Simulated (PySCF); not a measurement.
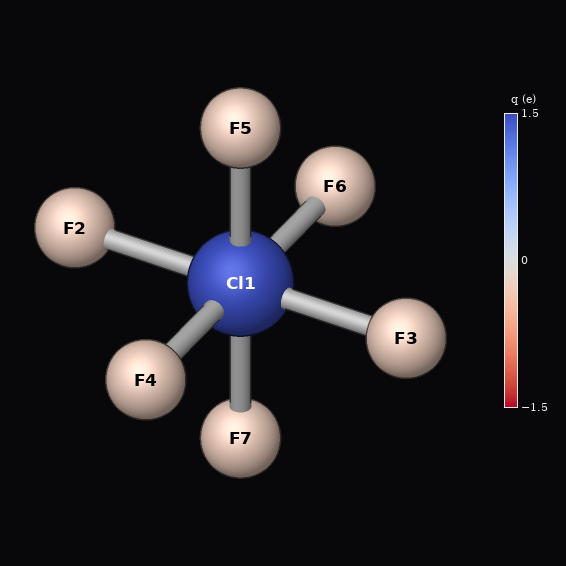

Atoms are coloured by their Mulliken charges. State: neutral, doublet. Computed geometry: B3LYP/def2-SVP optimisation. Level of theory: UKS-based B3LYP, Cl def2-SVP, F def2-SVP; non-relativistic; density fitting (PySCF 2.14.0).

Give the Mulliken charges atom by atom.

```json
{"atom": "Cl1", "value (e)": "1.47"}
{"atom": "F2", "value (e)": "−0.24"}
{"atom": "F3", "value (e)": "−0.24"}
{"atom": "F4", "value (e)": "−0.24"}
{"atom": "F5", "value (e)": "−0.24"}
{"atom": "F6", "value (e)": "−0.24"}
{"atom": "F7", "value (e)": "−0.24"}
```

Mulliken values depend strongly on the basis set and can even reverse the polarity of a bond.

Cost: the PySCF run behind this (7 atoms in its input) took 25 s (wall time) on 4 threads (processor not recorded).
